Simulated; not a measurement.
AlH3: frequency calculation

The run: frequency calculation of AlH3, SMILES [AlH3]. Method and program: HF/STO-3G, RHF.

The geometry was optimised with HF/STO-3G. Figures and captions count atoms from 1; the log counts them from 0 in places.

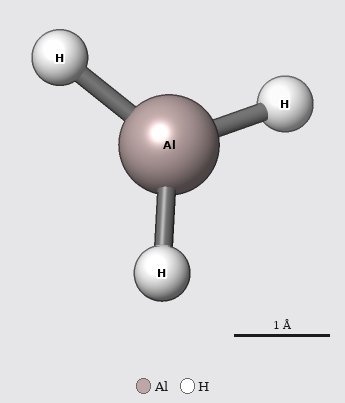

Fig. 1: The structure (ball-and-stick view, seen at a tilt). Sticks mark near contacts.

Input file:
```yaml
basis:
  gaussian:
    orbitals: STO-3G
crystal:
  periodic: [false, false, false]
  atoms:
    - {symbol: Al, position_ang: [0.013875, -0.015050, -0.005075]}
    - {symbol: H, position_ang: [0.590441, 0.623674, 1.194714]}
    - {symbol: H, position_ang: [-1.247451, -0.775593, 0.097501]}
    - {symbol: H, position_ang: [0.698635, 0.106769, -1.307440]}
phonons:
  temperatures: {t_min: 298.15, t_max: 298.15, t_step: 1}
hamiltonian:
  xc: hf
```

Machine: 1 thread of Arm Neoverse V1, 24 GiB of memory available, shared host.

Launched with:
```bash
dft run in.yaml --threads 1 --pin off --max-ram 3480MiB --events-out events.jsonl --progress --plain --runs-dir runs
```

Output:
```
Functional definition: HF
  name "HF"
  exchange = exact_x
  correlation = 0
143 factors; integrals over basis functions are off by at most 7.5e-6 eV
mean field evaluation 1: about -6550.0738 eV, gradient 1.0e1 eV
mean field evaluation 2: about -6550.0709 eV, gradient 1.0e1 eV
mean field evaluation 4: about -6550.5539 eV, gradient 3.5e-1 eV
mean field evaluation 8: about -6550.5541 eV, gradient 5.6e-6 eV
mean field -6550.55405836 eV, -240.7284215198 hartree, gradient 8.8e-6 eV, S^2 0.000000; 0 other end points of the search recorded, 0 dependent functions left out
the calculation of the forces begins
reference -6550.55405836 eV, -240.7284215198 hartree; 8, 8 occupied and 4, 4 virtual orbitals, 143 factors
these checks for a lower state are left out or cut short: stability, starts, cluster_reference, orbital_swaps, neighbouring_geometries, increment
143 factors; integrals over basis functions are off by at most 7.5e-6 eV
mean field evaluation 16: about -6550.5540 eV, gradient 2.4e-6 eV
mean field -6550.55395808 eV, -240.7284178345 hartree, gradient 2.4e-6 eV, S^2 0.000000; 0 other end points of the search recorded, 0 dependent functions left out
the calculation of the forces begins
reference -6550.55395808 eV, -240.7284178345 hartree; 8, 8 occupied and 4, 4 virtual orbitals, 143 factors
these checks for a lower state are left out or cut short: stability, starts, cluster_reference, orbital_swaps, neighbouring_geometries, increment
143 factors; integrals over basis functions are off by at most 7.5e-6 eV
mean field -6550.55395789 eV, -240.7284178275 hartree, gradient 2.4e-6 eV, S^2 0.000000; 0 other end points of the search recorded, 0 dependent functions left out
the calculation of the forces begins
reference -6550.55395789 eV, -240.7284178275 hartree; 8, 8 occupied and 4, 4 virtual orbitals, 143 factors
these checks for a lower state are left out or cut short: stability, starts, cluster_reference, orbital_swaps, neighbouring_geometries, increment
143 factors; integrals over basis functions are off by at most 7.5e-6 eV
mean field -6550.55402722 eV, -240.7284203753 hartree, gradient 2.4e-6 eV, S^2 0.000000; 0 other end points of the search recorded, 0 dependent functions left out
the calculation of the forces begins
reference -6550.55402722 eV, -240.7284203753 hartree; 8, 8 occupied and 4, 4 virtual orbitals, 143 factors
these checks for a lower state are left out or cut short: stability, starts, cluster_reference, orbital_swaps, neighbouring_geometries, increment
143 factors; integrals over basis functions are off by at most 7.5e-6 eV
mean field evaluation 32: about -6550.5598 eV, gradient 3.3e-2 eV
mean field -6550.55402719 eV, -240.7284203744 hartree, gradient 2.4e-6 eV, S^2 0.000000; 0 other end points of the search recorded, 0 dependent functions left out
the calculation of the forces begins
reference -6550.55402719 eV, -240.7284203744 hartree; 8, 8 occupied and 4, 4 virtual orbitals, 143 factors
these checks for a lower state are left out or cut short: stability, starts, cluster_reference, orbital_swaps, neighbouring_geometries, increment
143 factors; integrals over basis functions are off by at most 7.5e-6 eV
mean field -6550.55397619 eV, -240.7284185002 hartree, gradient 2.4e-6 eV, S^2 0.000000; 0 other end points of the search recorded, 0 dependent functions left out
the calculation of the forces begins
reference -6550.55397619 eV, -240.7284185002 hartree; 8, 8 occupied and 4, 4 virtual orbitals, 143 factors
these checks for a lower state are left out or cut short: stability, starts, cluster_reference, orbital_swaps, neighbouring_geometries, increment
143 factors; integrals over basis functions are off by at most 7.5e-6 eV
mean field -6550.55397668 eV, -240.7284185181 hartree, gradient 2.4e-6 eV, S^2 0.000000; 0 other end points of the search recorded, 0 dependent functions left out
the calculation of the forces begins
reference -6550.55397668 eV, -240.7284185181 hartree; 8, 8 occupied and 4, 4 virtual orbitals, 143 factors
these checks for a lower state are left out or cut short: stability, starts, cluster_reference, orbital_swaps, neighbouring_geometries, increment
143 factors; integrals over basis functions are off by at most 7.5e-6 eV
mean field -6550.55405260 eV, -240.7284213079 hartree, gradient 8.0e-6 eV, S^2 0.000000; 0 other end points of the search recorded, 0 dependent functions left out
the calculation of the forces begins
reference -6550.55405260 eV, -240.7284213079 hartree; 8, 8 occupied and 4, 4 virtual orbitals, 143 factors
these checks for a lower state are left out or cut short: stability, starts, cluster_reference, orbital_swaps, neighbouring_geometries, increment
143 factors; integrals over basis functions are off by at most 7.5e-6 eV
mean field -6550.55405258 eV, -240.7284213075 hartree, gradient 8.4e-6 eV, S^2 0.000000; 0 other end points of the search recorded, 0 dependent functions left out
the calculation of the forces begins
reference -6550.55405258 eV, -240.7284213075 hartree; 8, 8 occupied and 4, 4 virtual orbitals, 143 factors
Total energy: -6550.55405836 eV, -240.7284215198 hartree
Atom 0 at     0.013875    -0.015050    -0.005075 Å, force    -0.000001    -0.000001    -0.000002 eV/Å
Atom 1 at     0.590441     0.623674     1.194714 Å, force     0.000003     0.000004     0.000007 eV/Å
Atom 2 at    -1.247451    -0.775593     0.097501 Å, force    -0.000004    -0.000003     0.000000 eV/Å
Atom 3 at     0.698635     0.106769    -1.307440 Å, force     0.000002     0.000000    -0.000005 eV/Å
Dipole moment:    -0.000000    -0.000000    -0.000000 e Å
Vibrations: 914.87 1061.28 1061.29 2675.69 2732.03 2732.04 cm⁻¹, zero-point energy 0.692899 eV
```

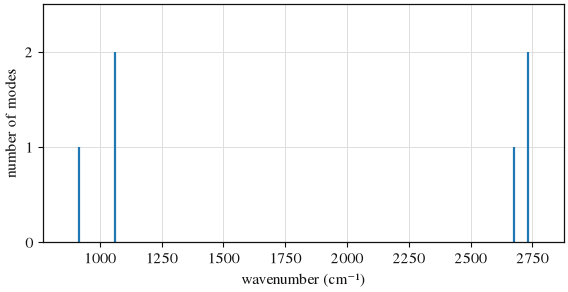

Fig. 2: Harmonic vibrational wavenumbers from the force constants; neighbouring modes closer than 8 cm⁻¹ are counted in one stick. 6 modes from 915 to 2732 cm⁻¹, none imaginary.

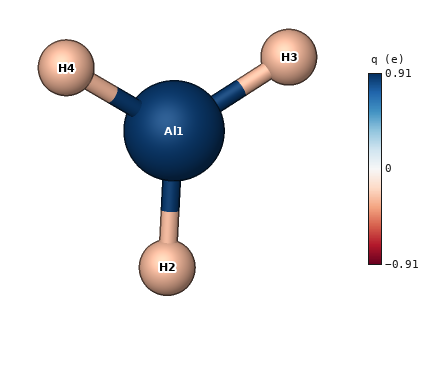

Fig. 3: Mulliken charges, as the colour of each atom (ball-and-stick view, seen at an oblique angle; atoms are numbered from 1 in the order of the input; Mulliken charges depend strongly on the basis). By element: Al +0.87 and H −0.29 e.

Key numbers:

| quantity | value |
| --- | --- |
| outcome | converged |
| total energy | −240.728422 hartree |
| basis functions | 12 |
| largest force | 0.000 eV/Å |
| zero-point energy | 0.025464 hartree |
| dipole moment | 0.00 D |
| wavenumbers, lowest and highest | 915 and 2732 cm⁻¹ |
| peak memory | 0.082 GiB |

Cost: the run behind this (4 atoms in its input) needed 0.42 s of wall time on one thread of Arm Neoverse V1. The machine was shared, and the program was a development build.
